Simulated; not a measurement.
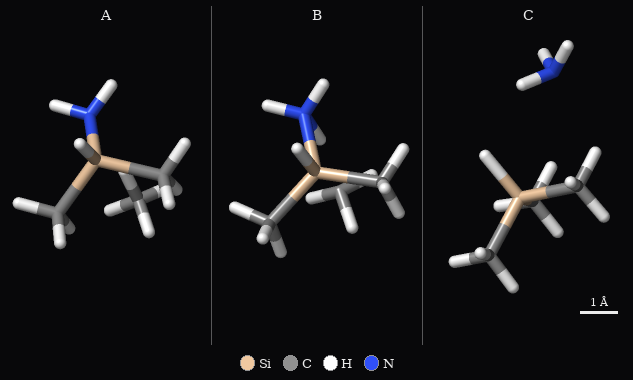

Three geometries of C$_{3}$H$_{13}$NSi: a saddle point and the two minima that it joins, in shuffled order. Style: stick. Shown from a free direction. Sticks join atoms that are closer than about 1.2 times the sum of their covalent radii (a little more with hydrogen).

Stationary points at PBE0-D4/def2-TZVP, single-point energies with CCSD(T)/CBS, BLYP-D4, CCSD(T) (def2-TZVPP where no basis is named). The energies are electronic, without zero-point or thermal terms, and both ends are the minima reached downhill from the saddle, with any fragments still in contact. CCSD(T)/CBS stands for a frozen-core estimate: MP2 correlation extrapolated from def2-TZVPP and def2-QZVPP, CCSD(T) minus MP2 from the smaller set.

Q: Identify the saddle point and describe the reaction.

A: Frame B is the saddle point. Counted by bonded pieces, C holds C₃H₁₀Si + NH₃ and A holds CH₄ + C₂H₉NSi. From C over the saddle to A, bonds form: N–Si (3.66 → 1.89 → 1.73 Å), C–H (4.01 → 1.59 → 1.09 Å). Bonds break: C–Si (1.87 → 2.43 → 4.23 Å), H–N (1.01 → 1.14 → 2.73 Å). The saddle has one imaginary mode, 965i cm⁻¹. With CCSD(T)/CBS the barrier is 55.0 kcal/mol from C and 67.5 kcal/mol from A, and A lies 12.5 kcal/mol below C.

```
      level  barrier from C (kcal/mol)  barrier from A (kcal/mol)  A less C (kcal/mol)
CCSD(T)/CBS                       55.0                       67.5                −12.5
    BLYP-D4                       51.2                       64.0                −12.7
    CCSD(T)                       55.1                       67.5                −12.4
```

Against CCSD(T)/CBS, CCSD(T) comes closest on the barrier from C (+0.1 kcal/mol) and BLYP-D4 misses most (−3.8 kcal/mol).

Limits of the set-up: the start holds two separate molecules, 2.3 Å apart at their closest, whose relative position is a soft coordinate.

Wall times with 18 atoms in the input, where recorded: BLYP-D4/def2-TZVPP (3 runs), 1.7 to 3.3 s each; CCSD(T)/def2-TZVPP (3 runs), 4.4 to 6.5 s each; PBE0-D4/def2-TZVP vibrational analysis (3 runs), 68 to 92 s each. They ran on one NVIDIA H100 GPU, with 4 threads of AMD EPYC 7R13. Launch command: `dft run in.yaml --threads 4 --pin off --events-out ev --progress --plain --max-ram 46080MiB --backend cuda --devices 0, --max-vram 37GiB`. Each time covers all that its run computed. The hosts and some GPUs were shared, so the times are rough. The program was a development build.
